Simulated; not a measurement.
Run report: AlH$_{2}$Cl$_{2}$, molecular dynamics (part 1 of 4)

The run: molecular dynamics of AlH$_{2}$Cl$_{2}$, multiplicity 2. Method and program: UKS B3LYP/cc-pVDZ.

It belongs to a series of runs on one base structure; here: dynamics from the highest image of the converged band. Figures and captions count atoms from 1; the log counts them from 0 in places.

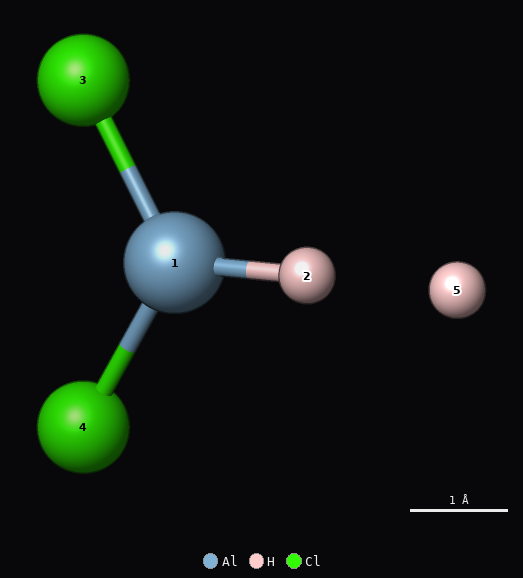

Fig. 1: The starting structure (ball-and-stick view, seen at a tilt; atoms are numbered from 1 in the order of the input). Sticks mark near contacts. Bond lengths as drawn: Al–Cl 2.12 Å and Al–H 1.58 Å.

### Input file
```yaml
crystal:
  periodic: [false, false, false]
  atoms:
    - { symbol: Al, position_ang: [0.0, 0.0, -0.087312] }
    - { symbol: H, position_ang: [0.0, 0.0, 1.497319] }
    - { symbol: Cl, position_ang: [1.822853, 0.0, -1.177251] }
    - { symbol: Cl, position_ang: [-1.822853, 0.0, -1.177251] }
    - { symbol: H, position_ang: [0.0, 0.0, 3.294494] }
magnetization:
  spin_polarized: true
  initial_magnetization: 1
basis:
  gaussian: { orbitals: cc-pVDZ }
hamiltonian:
  xc: b3lyp
md:
  timestep: 0.5
  n_steps: 200
  ensemble: nve
  temperature: 300.0
  initial_velocities: maxwell_boltzmann
  seed: 4163
```

Run on 1 thread of Arm Neoverse V1, 24 GiB of memory available, shared host.

Command:
```bash
dft run input.yaml --threads 1 --pin off --max-ram 2048MiB --backend cpu --events-out ev --progress --plain --runs-dir out
```

### What the program printed
```
Engine: dft, aarch64-unknown-linux-gnu
Functional definition: B3LYP
  parameter a0 = 0.2
  parameter ax = 0.72
  parameter ac = 0.81
  exchange = (1 - a0 - ax)*slater_x + ax*b88_x + a0*exact_x
  correlation = (1 - ac)*vwn_rpa_c + ac*lyp_c
721 factors; integrals over basis functions are off by at most 3.7e-4 eV
mean field evaluation 1: about -31676.0882 eV, gradient 1.3e1 eV
mean field evaluation 2: about -31675.9975 eV, gradient 1.4e1 eV
mean field evaluation 4: about -31677.1852 eV, gradient 4.1e-1 eV
mean field evaluation 8: about -31677.1986 eV, gradient 5.9e-3 eV
mean field evaluation 16: about -31677.1986 eV, gradient 2.5e-5 eV
mean field -31677.19858326 eV, -1164.1155763584 hartree, gradient 2.5e-5 eV, S^2 0.751605; 0 other end points of the search recorded, 0 dependent functions left out
the calculation of the forces begins
reference -31677.19884895 eV, -1164.1155861224 hartree; 25, 24 occupied and 39, 40 virtual orbitals, 721 factors
md step     0: t =     0.00 fs  T =   300.0 K  F+E_penalty+E_count = -31677.19858326 eV  E_kin = 0.116334 eV  conserved = -31677.08224926 eV  (27 SCF iters)
these checks for a lower state are left out or cut short: starts, cluster_reference, orbital_swaps, neighbouring_geometries, increment
721 factors; integrals over basis functions are off by at most 3.7e-4 eV
mean field -31677.19828320 eV, -1164.1155653312 hartree, gradient 2.2e-5 eV, S^2 0.751642; 0 other end points of the search recorded, 0 dependent functions left out
the calculation of the forces begins
reference -31677.19854885 eV, -1164.1155750940 hartree; 25, 24 occupied and 39, 40 virtual orbitals, 721 factors
md step     1: t =     0.50 fs  T =   299.2 K  F+E_penalty+E_count = -31677.19828320 eV  E_kin = 0.116035 eV  conserved = -31677.08224867 eV  (24 SCF iters)
[... from here on the SCF iterations and repeated set-up lines of each step are left out, up to the last step ...]
md step     2: t =     1.00 fs  T =   297.6 K  F+E_penalty+E_count = -31677.19765519 eV  E_kin = 0.115407 eV  conserved = -31677.08224784 eV  (24 SCF iters)
md step     3: t =     1.50 fs  T =   295.2 K  F+E_penalty+E_count = -31677.19671153 eV  E_kin = 0.114465 eV  conserved = -31677.08224686 eV  (24 SCF iters)
md step     4: t =     2.00 fs  T =   292.0 K  F+E_penalty+E_count = -31677.19546746 eV  E_kin = 0.113222 eV  conserved = -31677.08224569 eV  (23 SCF iters)
md step     5: t =     2.50 fs  T =   288.0 K  F+E_penalty+E_count = -31677.19394071 eV  E_kin = 0.111696 eV  conserved = -31677.08224443 eV  (24 SCF iters)
md step     6: t =     3.00 fs  T =   283.4 K  F+E_penalty+E_count = -31677.19215050 eV  E_kin = 0.109907 eV  conserved = -31677.08224311 eV  (23 SCF iters)
md step     7: t =     3.50 fs  T =   278.2 K  F+E_penalty+E_count = -31677.19011691 eV  E_kin = 0.107875 eV  conserved = -31677.08224185 eV  (23 SCF iters)
md step     8: t =     4.00 fs  T =   272.4 K  F+E_penalty+E_count = -31677.18786004 eV  E_kin = 0.105620 eV  conserved = -31677.08224054 eV  (24 SCF iters)
md step     9: t =     4.50 fs  T =   266.0 K  F+E_penalty+E_count = -31677.18540003 eV  E_kin = 0.103161 eV  conserved = -31677.08223932 eV  (24 SCF iters)
md step    10: t =     5.00 fs  T =   259.2 K  F+E_penalty+E_count = -31677.18275627 eV  E_kin = 0.100518 eV  conserved = -31677.08223809 eV  (24 SCF iters)
md step    11: t =     5.50 fs  T =   252.0 K  F+E_penalty+E_count = -31677.17994770 eV  E_kin = 0.097711 eV  conserved = -31677.08223691 eV  (23 SCF iters)
md step    12: t =     6.00 fs  T =   244.4 K  F+E_penalty+E_count = -31677.17699268 eV  E_kin = 0.094757 eV  conserved = -31677.08223575 eV  (24 SCF iters)
md step    13: t =     6.50 fs  T =   236.4 K  F+E_penalty+E_count = -31677.17390922 eV  E_kin = 0.091675 eV  conserved = -31677.08223459 eV  (24 SCF iters)
md step    14: t =     7.00 fs  T =   228.2 K  F+E_penalty+E_count = -31677.17071530 eV  E_kin = 0.088482 eV  conserved = -31677.08223343 eV  (23 SCF iters)
md step    15: t =     7.50 fs  T =   219.7 K  F+E_penalty+E_count = -31677.16742922 eV  E_kin = 0.085197 eV  conserved = -31677.08223222 eV  (24 SCF iters)
md step    16: t =     8.00 fs  T =   211.0 K  F+E_penalty+E_count = -31677.16406995 eV  E_kin = 0.081839 eV  conserved = -31677.08223097 eV  (24 SCF iters)
md step    17: t =     8.50 fs  T =   202.2 K  F+E_penalty+E_count = -31677.16065739 eV  E_kin = 0.078428 eV  conserved = -31677.08222962 eV  (24 SCF iters)
md step    18: t =     9.00 fs  T =   193.4 K  F+E_penalty+E_count = -31677.15721271 eV  E_kin = 0.074985 eV  conserved = -31677.08222821 eV  (24 SCF iters)
md step    19: t =     9.50 fs  T =   184.5 K  F+E_penalty+E_count = -31677.15375824 eV  E_kin = 0.071532 eV  conserved = -31677.08222672 eV  (24 SCF iters)
md step    20: t =    10.00 fs  T =   175.6 K  F+E_penalty+E_count = -31677.15031753 eV  E_kin = 0.068092 eV  conserved = -31677.08222521 eV  (20 SCF iters)
md step    21: t =    10.50 fs  T =   166.8 K  F+E_penalty+E_count = -31677.14691506 eV  E_kin = 0.064691 eV  conserved = -31677.08222376 eV  (20 SCF iters)
md step    22: t =    11.00 fs  T =   158.2 K  F+E_penalty+E_count = -31677.14357569 eV  E_kin = 0.061353 eV  conserved = -31677.08222227 eV  (20 SCF iters)
md step    23: t =    11.50 fs  T =   149.8 K  F+E_penalty+E_count = -31677.14032435 eV  E_kin = 0.058104 eV  conserved = -31677.08222082 eV  (26 SCF iters)
md step    24: t =    12.00 fs  T =   141.7 K  F+E_penalty+E_count = -31677.13718523 eV  E_kin = 0.054966 eV  conserved = -31677.08221944 eV  (20 SCF iters)
md step    25: t =    12.50 fs  T =   134.0 K  F+E_penalty+E_count = -31677.13418122 eV  E_kin = 0.051963 eV  conserved = -31677.08221818 eV  (20 SCF iters)
md step    26: t =    13.00 fs  T =   126.7 K  F+E_penalty+E_count = -31677.13133320 eV  E_kin = 0.049116 eV  conserved = -31677.08221708 eV  (20 SCF iters)
md step    27: t =    13.50 fs  T =   119.8 K  F+E_penalty+E_count = -31677.12865959 eV  E_kin = 0.046443 eV  conserved = -31677.08221616 eV  (20 SCF iters)
md step    28: t =    14.00 fs  T =   113.4 K  F+E_penalty+E_count = -31677.12617587 eV  E_kin = 0.043960 eV  conserved = -31677.08221543 eV  (21 SCF iters)
md step    29: t =    14.50 fs  T =   107.5 K  F+E_penalty+E_count = -31677.12389447 eV  E_kin = 0.041680 eV  conserved = -31677.08221489 eV  (20 SCF iters)
md step    30: t =    15.00 fs  T =   102.1 K  F+E_penalty+E_count = -31677.12182469 eV  E_kin = 0.039610 eV  conserved = -31677.08221456 eV  (21 SCF iters)
md step    31: t =    15.50 fs  T =    97.4 K  F+E_penalty+E_count = -31677.11997286 eV  E_kin = 0.037758 eV  conserved = -31677.08221436 eV  (20 SCF iters)
md step    32: t =    16.00 fs  T =    93.2 K  F+E_penalty+E_count = -31677.11834282 eV  E_kin = 0.036129 eV  conserved = -31677.08221430 eV  (22 SCF iters)
md step    33: t =    16.50 fs  T =    89.5 K  F+E_penalty+E_count = -31677.11693625 eV  E_kin = 0.034722 eV  conserved = -31677.08221433 eV  (22 SCF iters)
md step    34: t =    17.00 fs  T =    86.5 K  F+E_penalty+E_count = -31677.11575329 eV  E_kin = 0.033539 eV  conserved = -31677.08221443 eV  (22 SCF iters)
md step    35: t =    17.50 fs  T =    84.0 K  F+E_penalty+E_count = -31677.11479306 eV  E_kin = 0.032579 eV  conserved = -31677.08221455 eV  (22 SCF iters)
md step    36: t =    18.00 fs  T =    82.1 K  F+E_penalty+E_count = -31677.11405416 eV  E_kin = 0.031839 eV  conserved = -31677.08221469 eV  (22 SCF iters)
md step    37: t =    18.50 fs  T =    80.8 K  F+E_penalty+E_count = -31677.11353505 eV  E_kin = 0.031320 eV  conserved = -31677.08221481 eV  (21 SCF iters)
md step    38: t =    19.00 fs  T =    80.0 K  F+E_penalty+E_count = -31677.11323436 eV  E_kin = 0.031019 eV  conserved = -31677.08221490 eV  (22 SCF iters)
md step    39: t =    19.50 fs  T =    79.8 K  F+E_penalty+E_count = -31677.11315098 eV  E_kin = 0.030936 eV  conserved = -31677.08221499 eV  (21 SCF iters)
md step    40: t =    20.00 fs  T =    80.1 K  F+E_penalty+E_count = -31677.11328403 eV  E_kin = 0.031069 eV  conserved = -31677.08221507 eV  (21 SCF iters)
md step    41: t =    20.50 fs  T =    81.0 K  F+E_penalty+E_count = -31677.11363269 eV  E_kin = 0.031418 eV  conserved = -31677.08221517 eV  (22 SCF iters)
md step    42: t =    21.00 fs  T =    82.5 K  F+E_penalty+E_count = -31677.11419592 eV  E_kin = 0.031981 eV  conserved = -31677.08221530 eV  (21 SCF iters)
md step    43: t =    21.50 fs  T =    84.5 K  F+E_penalty+E_count = -31677.11497206 eV  E_kin = 0.032757 eV  conserved = -31677.08221549 eV  (20 SCF iters)
md step    44: t =    22.00 fs  T =    87.0 K  F+E_penalty+E_count = -31677.11595845 eV  E_kin = 0.033743 eV  conserved = -31677.08221577 eV  (20 SCF iters)
md step    45: t =    22.50 fs  T =    90.1 K  F+E_penalty+E_count = -31677.11715090 eV  E_kin = 0.034935 eV  conserved = -31677.08221609 eV  (21 SCF iters)
md step    46: t =    23.00 fs  T =    93.7 K  F+E_penalty+E_count = -31677.11854362 eV  E_kin = 0.036327 eV  conserved = -31677.08221662 eV  (20 SCF iters)
md step    47: t =    23.50 fs  T =    97.8 K  F+E_penalty+E_count = -31677.12012840 eV  E_kin = 0.037911 eV  conserved = -31677.08221731 eV  (20 SCF iters)
md step    48: t =    24.00 fs  T =   102.3 K  F+E_penalty+E_count = -31677.12189468 eV  E_kin = 0.039677 eV  conserved = -31677.08221816 eV  (27 SCF iters)
md step    49: t =    24.50 fs  T =   107.3 K  F+E_penalty+E_count = -31677.12382936 eV  E_kin = 0.041610 eV  conserved = -31677.08221917 eV  (21 SCF iters)
md step    50: t =    25.00 fs  T =   112.7 K  F+E_penalty+E_count = -31677.12591681 eV  E_kin = 0.043696 eV  conserved = -31677.08222034 eV  (22 SCF iters)
md step    51: t =    25.50 fs  T =   118.4 K  F+E_penalty+E_count = -31677.12813900 eV  E_kin = 0.045917 eV  conserved = -31677.08222165 eV  (22 SCF iters)
md step    52: t =    26.00 fs  T =   124.4 K  F+E_penalty+E_count = -31677.13047578 eV  E_kin = 0.048253 eV  conserved = -31677.08222306 eV  (21 SCF iters)
md step    53: t =    26.50 fs  T =   130.7 K  F+E_penalty+E_count = -31677.13290529 eV  E_kin = 0.050681 eV  conserved = -31677.08222456 eV  (22 SCF iters)
md step    54: t =    27.00 fs  T =   137.1 K  F+E_penalty+E_count = -31677.13540447 eV  E_kin = 0.053178 eV  conserved = -31677.08222611 eV  (21 SCF iters)
md step    55: t =    27.50 fs  T =   143.7 K  F+E_penalty+E_count = -31677.13794963 eV  E_kin = 0.055722 eV  conserved = -31677.08222767 eV  (22 SCF iters)
md step    56: t =    28.00 fs  T =   150.3 K  F+E_penalty+E_count = -31677.14051706 eV  E_kin = 0.058288 eV  conserved = -31677.08222921 eV  (21 SCF iters)
md step    57: t =    28.50 fs  T =   156.9 K  F+E_penalty+E_count = -31677.14308361 eV  E_kin = 0.060853 eV  conserved = -31677.08223068 eV  (22 SCF iters)
md step    58: t =    29.00 fs  T =   163.5 K  F+E_penalty+E_count = -31677.14562723 eV  E_kin = 0.063395 eV  conserved = -31677.08223209 eV  (21 SCF iters)
md step    59: t =    29.50 fs  T =   169.9 K  F+E_penalty+E_count = -31677.14812734 eV  E_kin = 0.065894 eV  conserved = -31677.08223338 eV  (22 SCF iters)
md step    60: t =    30.00 fs  T =   176.2 K  F+E_penalty+E_count = -31677.15056511 eV  E_kin = 0.068331 eV  conserved = -31677.08223454 eV  (24 SCF iters)
md step    61: t =    30.50 fs  T =   182.3 K  F+E_penalty+E_count = -31677.15292350 eV  E_kin = 0.070688 eV  conserved = -31677.08223555 eV  (24 SCF iters)
md step    62: t =    31.00 fs  T =   188.1 K  F+E_penalty+E_count = -31677.15518714 eV  E_kin = 0.072951 eV  conserved = -31677.08223647 eV  (25 SCF iters)
md step    63: t =    31.50 fs  T =   193.7 K  F+E_penalty+E_count = -31677.15734205 eV  E_kin = 0.075105 eV  conserved = -31677.08223734 eV  (24 SCF iters)
md step    64: t =    32.00 fs  T =   198.9 K  F+E_penalty+E_count = -31677.15937517 eV  E_kin = 0.077137 eV  conserved = -31677.08223819 eV  (24 SCF iters)
md step    65: t =    32.50 fs  T =   203.8 K  F+E_penalty+E_count = -31677.16127381 eV  E_kin = 0.079035 eV  conserved = -31677.08223905 eV  (24 SCF iters)
md step    66: t =    33.00 fs  T =   208.3 K  F+E_penalty+E_count = -31677.16302520 eV  E_kin = 0.080785 eV  conserved = -31677.08223995 eV  (24 SCF iters)
md step    67: t =    33.50 fs  T =   212.4 K  F+E_penalty+E_count = -31677.16461593 eV  E_kin = 0.082375 eV  conserved = -31677.08224087 eV  (24 SCF iters)
md step    68: t =    34.00 fs  T =   216.1 K  F+E_penalty+E_count = -31677.16603181 eV  E_kin = 0.083790 eV  conserved = -31677.08224189 eV  (24 SCF iters)
md step    69: t =    34.50 fs  T =   219.2 K  F+E_penalty+E_count = -31677.16725754 eV  E_kin = 0.085015 eV  conserved = -31677.08224293 eV  (24 SCF iters)
md step    70: t =    35.00 fs  T =   221.9 K  F+E_penalty+E_count = -31677.16827714 eV  E_kin = 0.086033 eV  conserved = -31677.08224405 eV  (24 SCF iters)
md step    71: t =    35.50 fs  T =   223.9 K  F+E_penalty+E_count = -31677.16907408 eV  E_kin = 0.086829 eV  conserved = -31677.08224515 eV  (24 SCF iters)
md step    72: t =    36.00 fs  T =   225.3 K  F+E_penalty+E_count = -31677.16963206 eV  E_kin = 0.087386 eV  conserved = -31677.08224620 eV  (26 SCF iters)
md step    73: t =    36.50 fs  T =   226.1 K  F+E_penalty+E_count = -31677.16993579 eV  E_kin = 0.087689 eV  conserved = -31677.08224712 eV  (25 SCF iters)
md step    74: t =    37.00 fs  T =   226.2 K  F+E_penalty+E_count = -31677.16997169 eV  E_kin = 0.087724 eV  conserved = -31677.08224775 eV  (24 SCF iters)
md step    75: t =    37.50 fs  T =   225.6 K  F+E_penalty+E_count = -31677.16972924 eV  E_kin = 0.087481 eV  conserved = -31677.08224822 eV  (24 SCF iters)
md step    76: t =    38.00 fs  T =   224.2 K  F+E_penalty+E_count = -31677.16920123 eV  E_kin = 0.086953 eV  conserved = -31677.08224851 eV  (24 SCF iters)
md step    77: t =    38.50 fs  T =   222.1 K  F+E_penalty+E_count = -31677.16838451 eV  E_kin = 0.086136 eV  conserved = -31677.08224852 eV  (24 SCF iters)
md step    78: t =    39.00 fs  T =   219.3 K  F+E_penalty+E_count = -31677.16728055 eV  E_kin = 0.085032 eV  conserved = -31677.08224840 eV  (24 SCF iters)
md step    79: t =    39.50 fs  T =   215.7 K  F+E_penalty+E_count = -31677.16589499 eV  E_kin = 0.083647 eV  conserved = -31677.08224783 eV  (24 SCF iters)
md step    80: t =    40.00 fs  T =   211.4 K  F+E_penalty+E_count = -31677.16423833 eV  E_kin = 0.081991 eV  conserved = -31677.08224701 eV  (24 SCF iters)
md step    81: t =    40.50 fs  T =   206.5 K  F+E_penalty+E_count = -31677.16232493 eV  E_kin = 0.080079 eV  conserved = -31677.08224598 eV  (24 SCF iters)
md step    82: t =    41.00 fs  T =   201.0 K  F+E_penalty+E_count = -31677.16017248 eV  E_kin = 0.077928 eV  conserved = -31677.08224469 eV  (24 SCF iters)
md step    83: t =    41.50 fs  T =   194.8 K  F+E_penalty+E_count = -31677.15780163 eV  E_kin = 0.075558 eV  conserved = -31677.08224336 eV  (24 SCF iters)
md step    84: t =    42.00 fs  T =   188.2 K  F+E_penalty+E_count = -31677.15523469 eV  E_kin = 0.072993 eV  conserved = -31677.08224195 eV  (24 SCF iters)
md step    85: t =    42.50 fs  T =   181.2 K  F+E_penalty+E_count = -31677.15249519 eV  E_kin = 0.070255 eV  conserved = -31677.08224051 eV  (24 SCF iters)
md step    86: t =    43.00 fs  T =   173.7 K  F+E_penalty+E_count = -31677.14960717 eV  E_kin = 0.067368 eV  conserved = -31677.08223911 eV  (21 SCF iters)
md step    87: t =    43.50 fs  T =   166.0 K  F+E_penalty+E_count = -31677.14659460 eV  E_kin = 0.064357 eV  conserved = -31677.08223778 eV  (21 SCF iters)
md step    88: t =    44.00 fs  T =   157.9 K  F+E_penalty+E_count = -31677.14348106 eV  E_kin = 0.061245 eV  conserved = -31677.08223646 eV  (21 SCF iters)
md step    89: t =    44.50 fs  T =   149.7 K  F+E_penalty+E_count = -31677.14028965 eV  E_kin = 0.058054 eV  conserved = -31677.08223520 eV  (21 SCF iters)
md step    90: t =    45.00 fs  T =   141.3 K  F+E_penalty+E_count = -31677.13704304 eV  E_kin = 0.054809 eV  conserved = -31677.08223403 eV  (21 SCF iters)
md step    91: t =    45.50 fs  T =   132.9 K  F+E_penalty+E_count = -31677.13376342 eV  E_kin = 0.051531 eV  conserved = -31677.08223274 eV  (21 SCF iters)
md step    92: t =    46.00 fs  T =   124.4 K  F+E_penalty+E_count = -31677.13047345 eV  E_kin = 0.048242 eV  conserved = -31677.08223141 eV  (21 SCF iters)
md step    93: t =    46.50 fs  T =   116.0 K  F+E_penalty+E_count = -31677.12719627 eV  E_kin = 0.044966 eV  conserved = -31677.08222996 eV  (22 SCF iters)
md step    94: t =    47.00 fs  T =   107.6 K  F+E_penalty+E_count = -31677.12395616 eV  E_kin = 0.041728 eV  conserved = -31677.08222845 eV  (21 SCF iters)
md step    95: t =    47.50 fs  T =    99.4 K  F+E_penalty+E_count = -31677.12077867 eV  E_kin = 0.038552 eV  conserved = -31677.08222685 eV  (26 SCF iters)
md step    96: t =    48.00 fs  T =    91.5 K  F+E_penalty+E_count = -31677.11769089 eV  E_kin = 0.035466 eV  conserved = -31677.08222516 eV  (21 SCF iters)
md step    97: t =    48.50 fs  T =    83.8 K  F+E_penalty+E_count = -31677.11472136 eV  E_kin = 0.032498 eV  conserved = -31677.08222338 eV  (22 SCF iters)
md step    98: t =    49.00 fs  T =    76.5 K  F+E_penalty+E_count = -31677.11189970 eV  E_kin = 0.029678 eV  conserved = -31677.08222157 eV  (22 SCF iters)
md step    99: t =    49.50 fs  T =    69.7 K  F+E_penalty+E_count = -31677.10925599 eV  E_kin = 0.027036 eV  conserved = -31677.08221978 eV  (21 SCF iters)
md step   100: t =    50.00 fs  T =    63.4 K  F+E_penalty+E_count = -31677.10681993 eV  E_kin = 0.024602 eV  conserved = -31677.08221809 eV  (22 SCF iters)
md step   101: t =    50.50 fs  T =    57.8 K  F+E_penalty+E_count = -31677.10461971 eV  E_kin = 0.022403 eV  conserved = -31677.08221653 eV  (21 SCF iters)
md step   102: t =    51.00 fs  T =    52.8 K  F+E_penalty+E_count = -31677.10268104 eV  E_kin = 0.020466 eV  conserved = -31677.08221519 eV  (21 SCF iters)
md step   103: t =    51.50 fs  T =    48.5 K  F+E_penalty+E_count = -31677.10102607 eV  E_kin = 0.018812 eV  conserved = -31677.08221413 eV  (22 SCF iters)
md step   104: t =    52.00 fs  T =    45.0 K  F+E_penalty+E_count = -31677.09967247 eV  E_kin = 0.017459 eV  conserved = -31677.08221338 eV  (21 SCF iters)
md step   105: t =    52.50 fs  T =    42.3 K  F+E_penalty+E_count = -31677.09863294 eV  E_kin = 0.016420 eV  conserved = -31677.08221294 eV  (21 SCF iters)
md step   106: t =    53.00 fs  T =    40.5 K  F+E_penalty+E_count = -31677.09791493 eV  E_kin = 0.015702 eV  conserved = -31677.08221283 eV  (21 SCF iters)
md step   107: t =    53.50 fs  T =    39.5 K  F+E_penalty+E_count = -31677.09752079 eV  E_kin = 0.015308 eV  conserved = -31677.08221301 eV  (21 SCF iters)
md step   108: t =    54.00 fs  T =    39.3 K  F+E_penalty+E_count = -31677.09744824 eV  E_kin = 0.015235 eV  conserved = -31677.08221342 eV  (21 SCF iters)
```

The B3LYP/cc-pVDZ dynamics run behind this (5 atoms in its input) took 12 min on one thread of Arm Neoverse V1. The machine was shared with other jobs. The program was a development build.
